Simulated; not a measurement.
```xyz
42

Cu   -1.0719   -0.8262    0.3146
N    -0.3702   -0.4204    2.0808
C    -0.3995   -1.4529    3.0920
C     0.1483    0.7688    2.3676
N     0.1112    1.2758    3.6863
C     1.2952    1.7905    4.3147
C    -1.0388    1.0746    4.5236
N     0.6686    1.5433    1.3974
C     0.7508    2.9719    1.5778
Cu    0.8515    0.6561   -0.2502
N     1.0550   -0.2157   -1.9035
C     2.3187   -0.6082   -2.4773
C    -0.0933   -0.7285   -2.3834
N    -0.0971   -1.2651   -3.6908
C     0.3787   -0.4976   -4.8072
C    -0.7928   -2.4870   -3.9864
N    -1.1828   -0.7778   -1.6247
C    -2.4887   -0.7725   -2.2442
H    -1.4012   -1.5868    3.5489
H     0.3296   -1.2702    3.9091
H    -0.1529   -2.4216    2.6146
H     1.1875    2.8458    4.6461
H     2.1335    1.7396    3.6050
H     1.5691    1.1895    5.2104
H    -1.3383    2.0265    5.0082
H    -1.8770    0.7227    3.9020
H    -0.8698    0.3285    5.3322
H     0.5375    3.4822    0.6225
H     1.7569    3.3263    1.9003
H     0.0277    3.3443    2.3305
H     2.7235    0.1237   -3.2138
H     2.2601   -1.5838   -2.9996
H     3.0794   -0.6955   -1.6821
H    -0.4345   -0.3122   -5.5440
H     1.2107   -0.9934   -5.3521
H     0.7386    0.4779   -4.4494
H    -1.0561   -2.9867   -3.0411
H    -1.7286   -2.3316   -4.5688
H    -0.1459   -3.1700   -4.5746
H    -2.9631   -1.7745   -2.2693
H    -3.1628   -0.1337   -1.6406
H    -2.4670   -0.3762   -3.2812
```

Geometry: r2SCAN-D4/def2-SVP; the highest occupied orbital lies above zero, a sign that basis and functional describe the outermost electron poorly.

These are results of UKS PBE0-D4/def2-TZVP, not measurements.

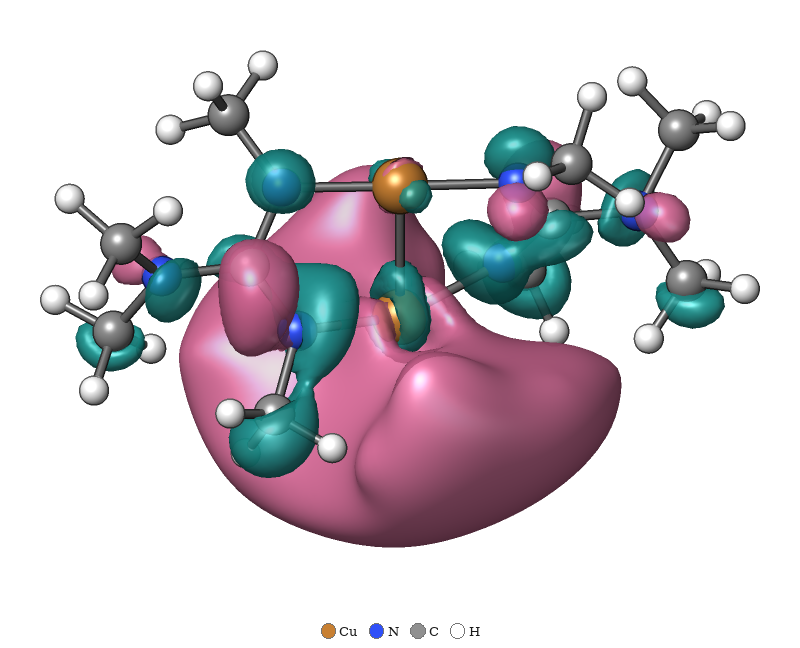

C10H24Cu2N6 (Cu2(guanMe)2) (charge −1, doublet). The HOMO (α) at ±0.05 Å⁻³ᐟ² (teal and pink are the two phases), seen at a tilt.

**What is the character of this orbital?**

It lies mainly on Cu1 (about 50 %). Its energy is 2.08 eV.

Timing: the PBE0-D4/def2-TZVP single point behind this (42 atoms in its input) took 8 s of wall time on one NVIDIA H100 GPU, with 2 threads of AMD EPYC 7R13. The command was `dft run in.yaml --threads 2 --pin off --events-out ev --progress --plain --max-ram 31744MiB --backend cuda --devices 0, --max-vram 18GiB`. The host and GPU were shared with other jobs. The program was a development build.
